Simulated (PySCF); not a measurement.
**C2H6S2 (1,2-ethanedithiol): levels of theory compared**

Aim: a comparison of 6 runs (B3LYP/cc-pVDZ, CAM-B3LYP/cc-pVDZ, SVWN5/cc-pVDZ, TPSS/cc-pVDZ, r2SCAN/cc-pVDZ, wB97X/cc-pVDZ) of C2H6S2 (1,2-ethanedithiol). Input form: a Python script.

Program for the calculation: PySCF 2.14.0.

3 further runs of the same task are left out: 3 set aside as unsound or not needed.

## Step 1: Starting point

C2H6S2: 10 atoms, total charge 0, spin state singlet. SMILES: `SCCS`. The S4–H10 distance was set to 2.955 Å, away from the relaxed value. At this shape a bond of the SMILES string is far longer than usual.

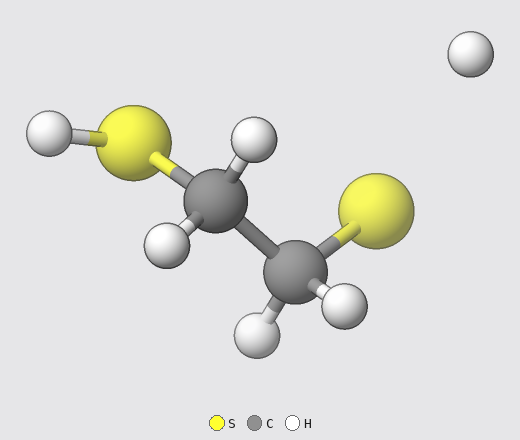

The structure, seen from a chosen angle (sulfur yellow, carbon grey, hydrogen white).

## Step 2: A single-point energy at B3LYP/cc-pVDZ (run 1)

Input file input.xyz:

```xyz
10
C2H6S2
S     -2.497252    -0.678120    -1.057976
C     -1.407882    -0.488680     0.386304
C     -0.834802    -1.826030     0.804194
S      0.055048    -2.700760    -0.506576
H     -3.297422     0.356550    -0.756016
H     -1.988562    -0.073620     1.212534
H     -0.602642     0.210800     0.149554
H     -1.638892    -2.507790     1.089654
H     -0.180412    -1.699750     1.669474
H      2.142980    -0.651680    -0.927040
```

Input file job.py:

```python
from pyscf import gto, dft

system = gto.Mole()
system.atom = 'input.xyz'
system.verbose = 4
system.spin = 0
system.max_memory = 1860
system.basis = 'cc-pvdz'
system.build()

mf = dft.RKS(system)
mf.xc = 'b3lyp'
mf.grids.level = 5
mf.conv_tol = 1e-10
mf.kernel()
if not mf.converged:
    mf = mf.newton().run(mf.mo_coeff, mf.mo_occ)

e_tot = mf.e_tot
print('Final energy', e_tot)
```

Run with:

```sh
$ OMP_NUM_THREADS=1 python job.py
```

What it wrote:

```text
PySCF version 2.14.0

[... 86 lines left out ...]
converged SCF energy = -876.072243120486
Final energy -876.0722431204858
```

Wall time 48 s (1 thread of Intel Xeon at 2.70GHz, shared host); peak memory 0.48 GiB.

## Step 3: A single-point energy at CAM-B3LYP/cc-pVDZ (run 2)

Input file input.py:

```python
from pyscf import gto, dft

mol = gto.M(
    atom=[
    ('S', (-2.497252, -0.678120, -1.057976)),
    ('C', (-1.407882, -0.488680, 0.386304)),
    ('C', (-0.834802, -1.826030, 0.804194)),
    ('S', (0.055048, -2.700760, -0.506576)),
    ('H', (-3.297422, 0.356550, -0.756016)),
    ('H', (-1.988562, -0.073620, 1.212534)),
    ('H', (-0.602642, 0.210800, 0.149554)),
    ('H', (-1.638892, -2.507790, 1.089654)),
    ('H', (-0.180412, -1.699750, 1.669474)),
    ('H', (2.142980, -0.651680, -0.927040)),
],
    basis='cc-pvdz',
    max_memory=1860,
    charge=0,
    verbose=3,
)

mf = dft.RKS(mol)
mf.xc = 'cam-b3lyp'
mf.conv_tol = 1e-10
mf.grids.level = 5
mf.kernel()
if not mf.converged:
    mf = mf.newton().run(mf.mo_coeff, mf.mo_occ)

etot = mf.e_tot
print('E(%s) = %.9f' % ('CAM-B3LYP', etot))
```

Run with:

```sh
$ OMP_NUM_THREADS=1 python input.py
```

What it wrote:

```text
converged SCF energy = -875.985415338827
E(CAM-B3LYP) = -875.985415339
```

Run time: 76 s. Hardware: 1 thread of Intel Xeon at 2.70GHz, shared host; peak memory 0.49 GiB.

Runs 3 to 4 aren't shown in full; the table further down has their settings and results.

## Step 4: The energy at r2SCAN/cc-pVDZ (run 5)

Input file calc.py:

```python
from pyscf import gto, dft

mol = gto.M(
    atom=[
    ('S', (-2.497252, -0.678120, -1.057976)),
    ('C', (-1.407882, -0.488680, 0.386304)),
    ('C', (-0.834802, -1.826030, 0.804194)),
    ('S', (0.055048, -2.700760, -0.506576)),
    ('H', (-3.297422, 0.356550, -0.756016)),
    ('H', (-1.988562, -0.073620, 1.212534)),
    ('H', (-0.602642, 0.210800, 0.149554)),
    ('H', (-1.638892, -2.507790, 1.089654)),
    ('H', (-0.180412, -1.699750, 1.669474)),
    ('H', (2.142980, -0.651680, -0.927040)),
],
    max_memory=1860,
    basis='cc-pvdz',
    verbose=3,
    charge=0,
)

calc0 = dft.RKS(mol, xc='r2scan')
calc0.grids.level = 5
calc0.conv_tol = 1e-10
calc0.kernel()
if not calc0.converged:
    calc0 = calc0.newton().run(calc0.mo_coeff, calc0.mo_occ)

etot = calc0.e_tot
print('E = %.10f Eh' % etot)
```

Run with:

```sh
$ OMP_NUM_THREADS=1 python calc.py
```

What it wrote:

```text
converged SCF energy = -875.935127634075
E = -875.9351276341 Eh
```

Run time: 92 s. Hardware: 1 thread of Intel Xeon at 2.70GHz, shared host; peak memory 0.53 GiB.

## Step 5: A single-point energy at wB97X/cc-pVDZ (run 6)

Input file run.py:

```python
from pyscf import gto, dft

system = gto.Mole()
system.atom = [
    ('S', (-2.497252, -0.678120, -1.057976)),
    ('C', (-1.407882, -0.488680, 0.386304)),
    ('C', (-0.834802, -1.826030, 0.804194)),
    ('S', (0.055048, -2.700760, -0.506576)),
    ('H', (-3.297422, 0.356550, -0.756016)),
    ('H', (-1.988562, -0.073620, 1.212534)),
    ('H', (-0.602642, 0.210800, 0.149554)),
    ('H', (-1.638892, -2.507790, 1.089654)),
    ('H', (-0.180412, -1.699750, 1.669474)),
    ('H', (2.142980, -0.651680, -0.927040)),
]
system.basis = 'cc-pvdz'
system.max_memory = 1860
system.spin = 0
system.verbose = 3
system.build()

ks = dft.RKS(system, xc='wb97x')
ks.grids.level = 5
ks.conv_tol = 1e-10
ks.kernel()
if not ks.converged:
    ks = ks.newton().run(ks.mo_coeff, ks.mo_occ)

e_tot = ks.e_tot
print('E = %.10f Eh' % e_tot)
```

Run with:

```sh
$ OMP_NUM_THREADS=1 python run.py
```

What it wrote:

```text
converged SCF energy = -875.986415060303
E = -875.9864150603 Eh
```

Run time: 61 s. Hardware: 1 thread of Intel Xeon at 2.70GHz, shared host; peak memory 0.48 GiB.

## Step 6: All runs side by side

| run | level | energy (Eh) | dipole moment (D) | HOMO energy (eV) | LUMO energy (eV) | wall time |
| --- | --- | --- | --- | --- | --- | --- |
| 1 | B3LYP/cc-pVDZ | -876.072243 | 2.90 | -6.49 | -4.99 | 48 s |
| 2 | CAM-B3LYP/cc-pVDZ | -875.985415 | 2.86 | -8.05 | -3.94 | 76 s |
| 3 | SVWN5/cc-pVDZ | -872.545733 | 3.14 | -5.46 | -5.29 | 34 s |
| 4 | TPSS/cc-pVDZ | -876.106197 | 3.22 | -5.64 | -5.38 | 1.8 min |
| 5 | r2SCAN/cc-pVDZ | -875.935128 | 3.24 | -5.77 | -5.46 | 92 s |
| 6 | wB97X/cc-pVDZ | -875.986415 | 2.96 | -9.16 | -3.18 | 61 s |

## Step 7: Summary of results

| quantity | value |
| --- | --- |
| run 6: total energy | -875.98642 Eh |
| run 6: dipole moment | 2.96 D |
| run 6: HOMO energy | -9.16 eV |
| run 6: LUMO energy | -3.18 eV |
| run 6: HOMO–LUMO gap | 5.98 eV |

What this shows: The dipole moment (its size) runs from 2.86 D (CAM-B3LYP/cc-pVDZ) to 3.24 D (r2SCAN/cc-pVDZ). The HOMO–LUMO gap runs from 0.17 eV (SVWN5/cc-pVDZ) to 5.98 eV (wB97X/cc-pVDZ). Totals of different functionals can't be ranked against each other. In runs 1, 2, 3, 4, 5, 6 a closed-shell determinant meets a far-stretched bond, which it describes badly. All runs together took 7 min, the longest 1.8 min.
